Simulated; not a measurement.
# BN (model cell, started as rocksalt type): following an unstable mode, part 2 of 3

Wanted: the energy along a soft mode of BN (model cell, started as rocksalt type) and the structure at the end.

DFT PBEsol, scalar-relativistic, plane waves, PAW; PAW set soft_1.

So far, highest frequency on the path or at a solved wavevector (cm⁻¹): step 2 (response at finite wavevector) 1093. Also lowest frequency on the path (cm⁻¹): step 2 -686.

The structure was built from a prototype and need not be the compound's stable phase.

### 5. Energy along the mode, all amplitudes (two of the runs are shown above)

An imaginary frequency means negative curvature, so the energy should fall and then rise again as anharmonic terms take over.

Numbers from this step:

```
depth at the lowest point sampled  : 198.4 meV/atom
largest atomic shift at that point : 0.22 Å
```

Table of energy from the parent by largest atomic shift:

```csv
largest atomic shift (Å),energy from the parent (meV/atom)
0.000,0
0.040,-12.9
0.080,-48.3
0.140,-123
0.220,-198
0.320,-154
0.450,165
```

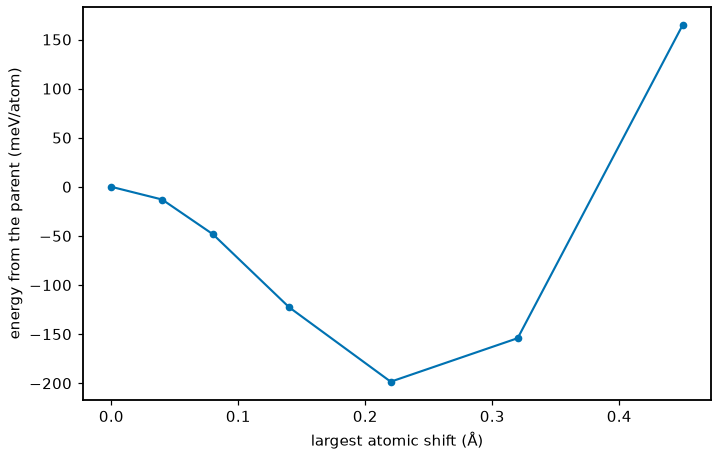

Energy from the parent, plotted against largest atomic shift.

Displacement at unit largest shift by atom:

```csv
atom,x (Å),y (Å),z (Å),size
B1,0.000,-0.707,-0.707,1.000
N2,0.000,0.546,0.546,0.772
```

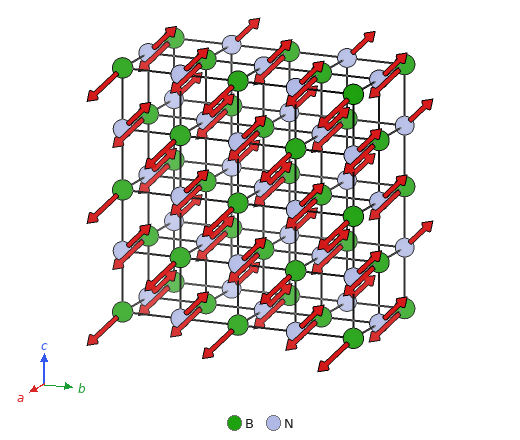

Displacement at unit largest shift as arrows, the longest 1.000 Å. 1×2×2 conventional cells are drawn. Some periodic images of atoms are drawn too.

The lowest of the steps tried is at 0.22 Å, 198 meV/atom below the parent; the bottom of the well need not coincide with a step.

### 6. Relaxing from the distorted cell

Starting from the lowest point found, all atoms and the cell are let go, so that strain and other modes of the same symmetry can join in.

File input.yaml:

```yaml
crystal:
  lattice:
    - [0.0, 1.7411762025, 1.7411762025]
    - [1.7411762025, 0.0, 1.7411762025]
    - [1.7411762025, 1.7411762025, 0.0]
  atoms:
    - { symbol: B, position: [-0.0893439111, 0.0, 0.0] }
    - { symbol: "N", position: [0.5689517869, 0.5, 0.5] }
kpoints:
  mp_grid: { grid: [12, 12, 12] }
hamiltonian:
  xc: pbesol
  pseudopotentials: { kind: paw, paw: { folder: soft_1 }, xc_functional: pbe }
scf:
  occupations: { method: fixed }
output:
  forces: true
  stress: true
  eigenvalues: true
relax:
  adjacent_minimum: "off"
  f_tol: 0.002
  max_steps: 120
  cell: { stress_tol: 0.03 }
```

Started as:

```bash
$ dft run input.yaml --threads 4 --pin off --max-ram 10240MiB --backend cpu --events-out ev --progress --plain --runs-dir out
```

Numbers of over 12 decimals in the logs are rounded to 6 here.

What it wrote:

```text
[...]
Crystal: 2 atoms, lattice volume = 10.557 Å³
Basis set: ecut = 420 eV, 181 PW (Γ), exchange–correlation on 36×36×36 points (8 copies of the dense FFT grid, shifted against one another)
Bands: 8, of which v1, the nominal top of the filled ones, is band 4 counted from 1 (3 counted from 0)
Symmetry: 4 space group operations
[...]
k-points: 280 of 1728 (time reversal used)
[...]
SCF iter   1: F=—  HF=-531.602310 eV  |F-HF|=—  |Δ(HF+E_count)|=         —  Δρ=1.63e-1  dr2=2.25e0  ethr=3.10e-3  ⟨swp⟩=3.7  Hψ=12496  notcnv=0  defer=547
[...]
SCF iter   7: F=-530.870043 eV  HF=-530.870043 eV  |F-HF|=1.02e-10  |Δ(HF+E_count)|=   8.94e-9  Δρ=3.70e-6  dr2=4.59e-10  ethr=1.25e-9  ⟨swp⟩=5.6  Hψ=10046  notcnv=0
SCF 1 converged in 7 iterations: F = -530.870043 eV  dr2 = 4.59e-10
[...]
relax step   1: F+E_penalty+E_count = -530.87004290 eV  Δ(F+E_penalty+E_count) = +0.000e0 eV  max|allowed force component| = 3.666e-1 eV/Å  Δτ_max = 0.0000 Å  P = +31.656 GPa  Ω = 10.557 Å³  (7 SCF iters, dr2 threshold 1.00e-7 eV, accepted)
Crystal: 2 atoms, lattice volume = 10.964 Å³
Basis set: ecut = 420 eV, 201 PW (Γ), exchange–correlation on 36×36×36 points (8 copies of the dense FFT grid, shifted against one another)
[...]
iter 1 solved again at ethr=1.25e-4 eV; its pass at ethr=3.10e-3 eV (dr2=1.00e-2 eV) is discarded
[...]
SCF iter   6: F=-531.154576 eV  HF=-531.154576 eV  |F-HF|=9.95e-11  |Δ(HF+E_count)|=   4.14e-8  Δρ=7.14e-6  dr2=2.22e-9  ethr=2.50e-9  ⟨swp⟩=5.9  Hψ=10247  notcnv=0
SCF 2 converged in 6 iterations: F = -531.154576 eV  dr2 = 2.22e-9
[...]
relax step   2: F+E_penalty+E_count = -531.15457606 eV  Δ(F+E_penalty+E_count) = -2.845e-1 eV  max|allowed force component| = 9.178e-1 eV/Å  Δτ_max = 0.0126 Å  P = +17.592 GPa  Ω = 10.964 Å³  energy of the carried Pulay correction = -1.546e-3 eV  (6 SCF iters, dr2 threshold 2.00e-7 eV, accepted)
Crystal: 2 atoms, lattice volume = 11.260 Å³
Basis set: ecut = 420 eV, 205 PW (Γ), exchange–correlation on 36×36×36 points (8 copies of the dense FFT grid, shifted against one another)
[...]
SCF iter   6: F=-531.540887 eV  HF=-531.540887 eV  |F-HF|=5.05e-11  |Δ(HF+E_count)|=   1.55e-9  Δρ=2.17e-6  dr2=2.09e-10  ethr=6.04e-10  ⟨swp⟩=2.0  Hψ=7550  notcnv=0
SCF 3 converged in 6 iterations: F = -531.540887 eV  dr2 = 2.09e-10
[...]
relax step   3: F+E_penalty+E_count = -531.54088662 eV  Δ(F+E_penalty+E_count) = -3.863e-1 eV  max|allowed force component| = 1.181e0 eV/Å  Δτ_max = 0.0240 Å  P = +10.457 GPa  Ω = 11.260 Å³  energy of the carried Pulay correction = -2.632e-3 eV  (6 SCF iters, dr2 threshold 2.00e-7 eV, accepted)
[... from here on, the SCF cycles and remarks between the steps are left out ...]
relax step   4: F+E_penalty+E_count = -532.00151546 eV  Δ(F+E_penalty+E_count) = -4.606e-1 eV  max|allowed force component| = 1.039e0 eV/Å  Δτ_max = 0.0259 Å  P = +6.496 GPa  Ω = 11.457 Å³  energy of the carried Pulay correction = -3.341e-3 eV  (6 SCF iters, dr2 threshold 2.00e-7 eV, accepted)
relax step   5: F+E_penalty+E_count = -532.47192989 eV  Δ(F+E_penalty+E_count) = -4.704e-1 eV  max|allowed force component| = 5.307e-1 eV/Å  Δτ_max = 0.0254 Å  P = +2.508 GPa  Ω = 11.605 Å³  energy of the carried Pulay correction = -3.867e-3 eV  (6 SCF iters, dr2 threshold 2.00e-7 eV, accepted)
relax step   6: F+E_penalty+E_count = -532.94208654 eV  Δ(F+E_penalty+E_count) = -4.702e-1 eV  max|allowed force component| = 3.006e-1 eV/Å  Δτ_max = 0.0108 Å  P = +2.174 GPa  Ω = 11.499 Å³  energy of the carried Pulay correction = -3.492e-3 eV  (5 SCF iters, dr2 threshold 2.00e-7 eV, accepted)
relax step   7: F+E_penalty+E_count = -533.26864903 eV  Δ(F+E_penalty+E_count) = -3.266e-1 eV  max|allowed force component| = 7.780e-2 eV/Å  Δτ_max = 0.0084 Å  P = +8.755 GPa  Ω = 11.228 Å³  energy of the carried Pulay correction = -2.518e-3 eV  (6 SCF iters, dr2 threshold 2.00e-7 eV, accepted)
relax step   8: F+E_penalty+E_count = -533.44332852 eV  Δ(F+E_penalty+E_count) = -1.747e-1 eV  max|allowed force component| = 9.958e-2 eV/Å  Δτ_max = 0.0079 Å  P = +13.238 GPa  Ω = 11.035 Å³  energy of the carried Pulay correction = -1.809e-3 eV  (5 SCF iters, dr2 threshold 2.00e-7 eV, accepted)
relax step   9: F+E_penalty+E_count = -533.48925333 eV  Δ(F+E_penalty+E_count) = -4.592e-2 eV  max|allowed force component| = 2.702e-2 eV/Å  Δτ_max = 0.0022 Å  P = -0.385 GPa  Ω = 11.288 Å³  energy of the carried Pulay correction = -2.736e-3 eV  (5 SCF iters, dr2 threshold 2.00e-7 eV, accepted)
relax step  10: F+E_penalty+E_count = -533.48940202 eV  Δ(F+E_penalty+E_count) = -1.487e-4 eV  max|allowed force component| = 3.133e-3 eV/Å  Δτ_max = 0.0006 Å  P = -0.014 GPa  Ω = 11.278 Å³  energy of the carried Pulay correction = -2.697e-3 eV  (4 SCF iters, dr2 threshold 2.00e-7 eV, accepted)
relax step  11: F+E_penalty+E_count = -533.48940603 eV  Δ(F+E_penalty+E_count) = -4.006e-6 eV  max|allowed force component| = 2.642e-3 eV/Å  Δτ_max = 0.0000 Å  P = -0.002 GPa  Ω = 11.277 Å³  energy of the carried Pulay correction = -2.696e-3 eV  (2 SCF iters, dr2 threshold 1.06e-7 eV, accepted)
relax step  12: F+E_penalty+E_count = -533.48940651 eV  Δ(F+E_penalty+E_count) = -4.773e-7 eV  max|allowed force component| = 3.108e-4 eV/Å  Δτ_max = 0.0000 Å  P = -0.001 GPa  Ω = 11.277 Å³  energy of the carried Pulay correction = -2.696e-3 eV  (3 SCF iters, dr2 threshold 4.60e-9 eV, accepted)
relax step  13: F+E_penalty+E_count = -533.76035295 eV  Δ(F+E_penalty+E_count) = -2.709e-1 eV  max|allowed force component| = 2.356e-2 eV/Å  Δτ_max = 0.0000 Å  P = +15.547 GPa  Ω = 11.277 Å³  stress off target by 4.04e1 GPa  SCF on the basis re-selected at this cell (its energy is not comparable with the rows above)  (7 SCF iters)
relax step  14: F+E_penalty+E_count = -533.82750525 eV  Δ(F+E_penalty+E_count) = -6.715e-2 eV  max|allowed force component| = 1.358e-3 eV/Å  Δτ_max = 0.0007 Å  P = +5.241 GPa  Ω = 11.555 Å³  energy of the carried Pulay correction = -1.218e-3 eV  (5 SCF iters, dr2 threshold 2.00e-7 eV, accepted)
relax step  15: F+E_penalty+E_count = -533.83570396 eV  Δ(F+E_penalty+E_count) = -8.199e-3 eV  max|allowed force component| = 3.717e-4 eV/Å  Δτ_max = 0.0001 Å  P = +0.779 GPa  Ω = 11.682 Å³  energy of the carried Pulay correction = -1.855e-3 eV  (5 SCF iters, dr2 threshold 2.00e-7 eV, accepted)
relax step  16: F+E_penalty+E_count = -533.83687362 eV  Δ(F+E_penalty+E_count) = -1.170e-3 eV  max|allowed force component| = 4.378e-4 eV/Å  Δτ_max = 0.0000 Å  P = +0.057 GPa  Ω = 11.704 Å³  energy of the carried Pulay correction = -1.967e-3 eV  (4 SCF iters, dr2 threshold 2.00e-7 eV, accepted)
relax step  17: F+E_penalty+E_count = -533.83686531 eV  Δ(F+E_penalty+E_count) = +8.312e-6 eV  max|allowed force component| = 4.131e-5 eV/Å  Δτ_max = 0.0000 Å  P = -0.001 GPa  Ω = 11.706 Å³  energy of the carried Pulay correction = -1.976e-3 eV  (2 SCF iters, dr2 threshold 2.91e-8 eV, accepted)
relax step  18: F+E_penalty+E_count = -533.84019333 eV  Δ(F+E_penalty+E_count) = -3.328e-3 eV  max|allowed force component| = 1.189e-4 eV/Å  Δτ_max = 0.0000 Å  P = +0.240 GPa  Ω = 11.706 Å³  stress off target by 7.71e-1 GPa  SCF on the basis re-selected at this cell (its energy is not comparable with the rows above)  (5 SCF iters)
relax step  19: F+E_penalty+E_count = -533.84019499 eV  Δ(F+E_penalty+E_count) = -1.664e-6 eV  max|allowed force component| = 1.545e-5 eV/Å  Δτ_max = 0.0000 Å  P = -0.001 GPa  Ω = 11.714 Å³  energy of the carried Pulay correction = -2.879e-5 eV  (3 SCF iters, dr2 threshold 2.00e-7 eV, accepted)
[...]
SCF iter   5: F=-533.840219 eV  HF=-533.840219 eV  |F-HF|=0.00e0  |Δ(HF+E_count)|=  8.41e-12  Δρ=1.39e-8  dr2=6.89e-15  ethr=1.00e-12  ⟨swp⟩=7.1  Hψ=11070  notcnv=0
SCF 20 converged in 5 iterations: F = -533.840219 eV  dr2 = 6.89e-15
relax step  20: F+E_penalty+E_count = -533.84021925 eV  Δ(F+E_penalty+E_count) = -2.426e-5 eV  max|allowed force component| = 1.685e-5 eV/Å  Δτ_max = 0.0000 Å  P = -0.002 GPa  Ω = 11.714 Å³  stress off target by 1.50e-2 GPa  SCF on the basis re-selected at this cell (its energy is not comparable with the rows above)  (5 SCF iters)
[...]
SCF converged after 5 iterations
Free energy (F): -533.840219 eV
[...]
Internal energy: -533.840219 eV  (E = F + TS)
E sigma→0 (E₀):  -533.840219 eV
Fermi energy:    11.256953 eV
[...]
--- Forces (eV/Å), atoms counted from 1 ---
  atom   1  B     -0.00000000     0.00001686     0.00001686
  atom   2  N      0.00000000    -0.00001685    -0.00001685
  max |Σ_I F_I| component: 1.03e-8 eV/Å
--- Stress (GPa, compression-positive) ---
       -0.012420       0.000000       0.000000
        0.000000       0.003803       0.011210
        0.000000       0.011210       0.003803
  P = ⅓ Tr σ = -0.0016 GPa (-0.016 kbar)
--- Band table (eV; the first three rows and the last of 280) ---
[...]
--- Relaxed structure (17 steps of the walk, 17 accepted, 3 SCFs on fresh bases) ---
  F+E_penalty+E_count = -533.84021925 eV   max|allowed force component| = 1.685e-5 eV/Å   (the final SCF, on the basis selected at the relaxed cell)
  cell:  # Å, volume = 11.7136 Å³
    - [0, 2.549117, 2.549117]
    - [1.274614, 0.373275, 2.175842]
    - [1.274614, 2.175842, 0.373275]
  atoms:
    - { symbol: B, position: [-0.135196, 0.0, 0.0] }
    - { symbol: N, position: [0.614804, 0.500000, 0.500000] }
```

Elapsed: 18 s, on 4 threads of Intel Xeon Platinum 8375C at 2.90GHz (Ice Lake), shared host; peak memory 0.4 GiB; 63 s of CPU time.

The steps of the relaxation:

```csv
step,energy less that of the first step (eV),largest force component (eV/Å),pressure (GPa),volume (Å³)
1,0.0000,0.3666,31.66,10.56
2,-0.2845,0.9178,17.59,10.96
3,-0.6708,1.1812,10.46,11.26
4,-1.1315,1.0395,6.50,11.46
5,-1.6019,0.5307,2.51,11.61
6,-2.0720,0.3006,2.17,11.50
7,-2.3986,0.0778,8.75,11.23
8,-2.5733,0.0996,13.24,11.04
9,-2.6192,0.0270,-0.38,11.29
10,-2.6194,0.0031,-0.01,11.28
11,-2.6194,0.0026,0.00,11.28
12,-2.6194,0.0003,0.00,11.28
13*,-2.8903,0.0236,15.55,11.28
14,-2.9575,0.0014,5.24,11.56
15,-2.9657,0.0004,0.78,11.68
16,-2.9668,0.0004,0.06,11.70
17,-2.9668,0.0000,0.00,11.71
18*,-2.9701,0.0001,0.24,11.71
19,-2.9702,0.0000,0.00,11.71
20*,-2.9702,0.0000,0.00,11.71
```

Relaxation steps marked * repeat the geometry before them on a plane-wave basis chosen anew for their cell, so energy and pressure can jump there.

Forces are held to the 4 operations that the run works with; a distortion that breaks them can't arise in this run.

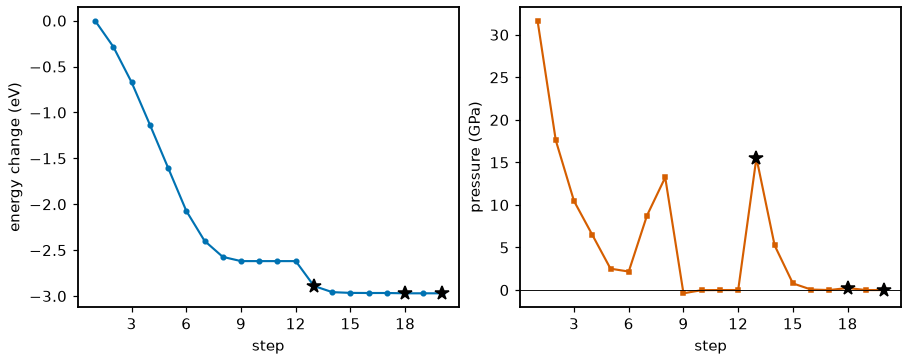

Energy and pressure along the relaxation. Stars mark steps on a basis chosen anew.

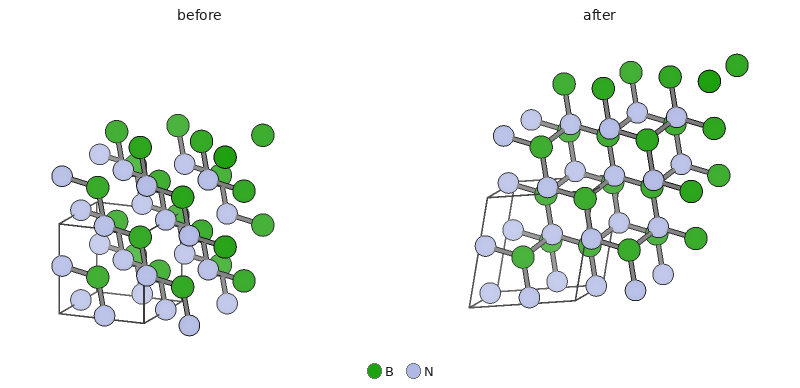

The structure before and after the relaxation, drawn at the same scale. Bonds to atoms that aren't drawn are left out.

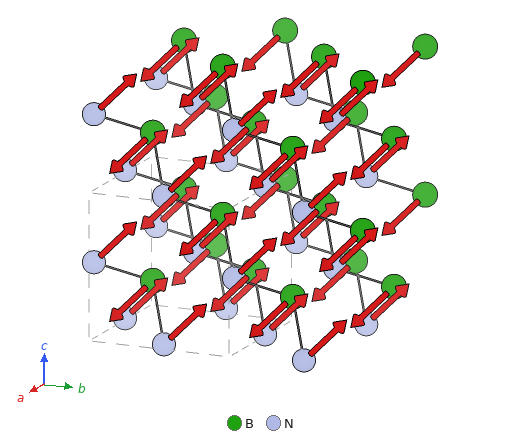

Displacements in the relaxation, exaggerated, measured against the changing cell; the longest in the cell stands for 0.17 Å. Bonds to atoms that aren't drawn are left out. 1×2×2 conventional cells are drawn. Some periodic images of atoms are drawn too.

```csv
cell as run,before,after,change
a (Å),2.462,3.605,+46.4 %
b (Å),2.462,2.549,+3.5 %
c (Å),2.462,2.549,+3.5 %
β (°),60.00,45.00,-25.0 %
γ (°),60.00,45.00,-25.0 %
volume (Å³/atom),5.28,5.86,+11.0 %
```

The atoms that moved most (Å, as changes of fractional coordinates times the final cell):

```csv
atom,dx,dy,dz,length
B1,0.000,-0.117,-0.117,0.165
N2,0.000,0.117,0.117,0.165
```

Final coordinates:

```cif
data_structure
_symmetry_space_group_name_H-M 'P 1'
_symmetry_Int_Tables_number 1
_cell_length_a 3.6050
_cell_length_b 2.5492
_cell_length_c 2.5492
_cell_angle_alpha 60.001
_cell_angle_beta 45.001
_cell_angle_gamma 45.001
_cell_volume 11.71
loop_
_atom_site_label
_atom_site_type_symbol
_atom_site_fract_x
_atom_site_fract_y
_atom_site_fract_z
_atom_site_occupancy
B1 B 0.86480 0.00000 0.00000 1
N2 N 0.61480 0.50000 0.50000 1
```

This step gave:

```yaml
pressure: -0.001605 GPa
gap_on_the_k_mesh: 4.293 eV
volume_per_atom: 5.857 Å³
```

The distorted start has space group Imm2; the relaxation ends in F-43m.

### 7. The new phase in its own primitive cell

The relaxed structure is symmetrised, reduced to its primitive cell and relaxed tightly, as its phonons need.

input.yaml, the sections that differ from step 6:

```yaml
crystal:
  lattice:
    - [0.0, 1.8025470097, 1.8025470097]
    - [1.8025470097, 0.0, 1.8025470097]
    - [1.8025470097, 1.8025470097, 0.0]
  atoms:
    - { symbol: B, position: [0.5, 0.5, 0.5] }
    - { symbol: "N", position: [0.25, 0.25, 0.25] }
kpoints:
  mp_grid: { grid: [10, 10, 10] }
relax:
  adjacent_minimum: "off"
  f_tol: 0.001
  max_steps: 60
  cell: { stress_tol: 0.01 }
# hamiltonian, scf, output: as in step 6
```

What it wrote:

```text
[...]
Crystal: 2 atoms, lattice volume = 11.714 Å³
Basis set: ecut = 420 eV, 259 PW (Γ), exchange–correlation on 36×36×36 points (8 copies of the dense FFT grid, shifted against one another)
Bands: 8, of which v1, the nominal top of the filled ones, is band 4 counted from 1 (3 counted from 0)
Symmetry: 24 space group operations
[...]
k-points: 47 of 1000 (time reversal used)
[...]
--- Band table (eV; the first three rows and the last of 47) ---
[...]
--- Relaxed structure (1 steps of the walk, 1 accepted, 1 SCFs on fresh bases) ---
[...]
cell:  # Å, volume = 11.7136 Å³
    - [0.0, 1.8025470097, 1.8025470097]
    - [1.8025470097, 0.0, 1.8025470097]
    - [1.8025470097, 1.8025470097, 0.0]
  atoms:
    - { symbol: B, position: [0.500000, 0.500000, 0.500000] }
    - { symbol: N, position: [0.250000, 0.250000, 0.250000] }
[key lines of the parts left out:]
SCF converged after 4 iterations
Free energy (F): -533.840221 eV
Fermi energy:    11.256715 eV
P = ⅓ Tr σ = 0.0004 GPa (0.004 kbar)
```

It took 0.52 s on 4 threads; peak memory 0.33 GiB.

Little changed from the start: no atom moved by 0.005 Å and no cell edge by 0.1 %.

Numbers from this step:

| Property | Result |
| --- | --- |
| pressure | 4.30e-4 GPa |
| direct gap on mesh | 8.804 eV |

The forces vanish by symmetry and the pressure is 0.000 GPa, within the tolerances set. The cell now holds 5.86 Å³/atom.

[end of part 2 of 3]

[Logs are printed without paths, hosts, clocks, repeated set-up lines and the standing remarks that a program may print on its own settings, such as how far it seeks lower states.]

[Hosts, paths, dates, database ids (printed as entryN), source tags and the programs' standing remarks are cut or masked in the printed files.]
